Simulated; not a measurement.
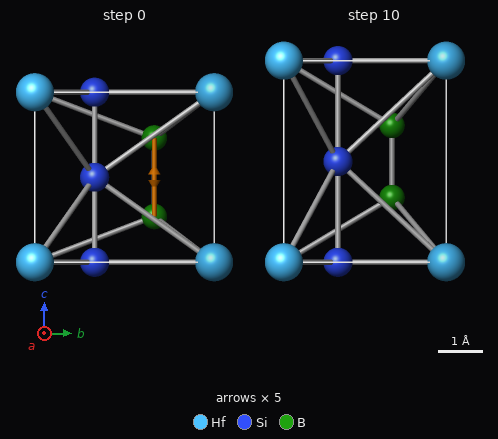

The structure of crystalline HfSi₂B₂ (a generated structure, set up in P-6m2) (coarse preliminary run) before (left) and after (right) a relaxation, at one scale. The orange arrows give the displacements (the part carried along by the change of the cell is left out), 5 times their true length.

Style: ball-and-stick. Shown: the cell of the calculation, along the a axis.

Method: DFT PBE, scalar-relativistic, plane waves, PAW.

The input:
```yaml
crystal:
  lattice:
    - [4.77442515, 0.0, 0.0]
    - [-2.38721257, 4.13477347, 0.0]
    - [0.0, 0.0, 3.92216915]
  atoms:
    - { symbol: Hf, position: [0.0, 0.0, 0.0] }
    - { symbol: Si, position: [0.66666667, 0.33333333, 0.0] }
    - { symbol: Si, position: [0.66666667, 0.33333333, 0.5] }
    - { symbol: B, position: [0.33333333, 0.66666667, 0.26879138] }
    - { symbol: B, position: [0.33333333, 0.66666667, 0.73120862] }
basis:
  ecutwfc: 420
kpoints:
  mp_grid: { grid: [6, 6, 4] }
hamiltonian:
  xc: pbe
scf:
  occupations: { method: gaussian, width: 0.1 }
  lower_state_search: "off"
output:
  forces: true
  stress: true
  eigenvalues: true
relax:
  adjacent_minimum: "off"
  f_tol: 0.04
  max_steps: 70
  cell: { stress_tol: 0.4 }
```

Run as
```bash
dft run input.yaml --threads 1 --pin off --max-ram 2560MiB --backend cpu --events-out ev --progress --plain --runs-dir out
```

Question: Summarise the run.

Answer: The energy falls by 1.334 eV per cell of the calculation in 7 accepted moves (10 points after the start). Largest force component: 0.41 eV/Å at the start, 0.0063 eV/Å at the end. Pressure: −0.52 GPa at the start and 0.02 GPa at the end. The line search rejected the trial step at point 5 of the run, counted from 0. At 2 points the geometry stayed and the basis and grid were re-selected for the new cell (energy shift of 15.0 meV per cell of the calculation at most each time). The largest moves relative to the cell, 0.24 Å, are those of B4 and B5. B5 goes along −c. Si and Hf stay in place. The drawn cell changes as follows: a = b 4.774 → 4.322 Å (−9.5 %), c 3.922 → 4.651 Å (+18.6 %); the volume changes by −2.8 %. Some distances before and after: B4–B5 2.108 → 2.988 Å, Si2–Si3 1.961 → 2.326 Å, Hf1–Si2 2.757 → 2.495 Å, B4–B5 (another image) 1.814 → 1.663 Å. Among the angles between lasting bonds that change: Hf1–B4–Hf1 108.0° → 96.0°, Hf1–B4–B5 110.9° → 120.9°. The space group stays P-6m2 (No. 187). The run took 43 s on 1 thread of Intel(R) Xeon(R) Platinum 8488C (Sapphire Rapids), with other jobs on the host, peak memory 0.41 GiB.

Limits of the set-up: the k-point mesh may be coarse for a cell with partly filled bands.
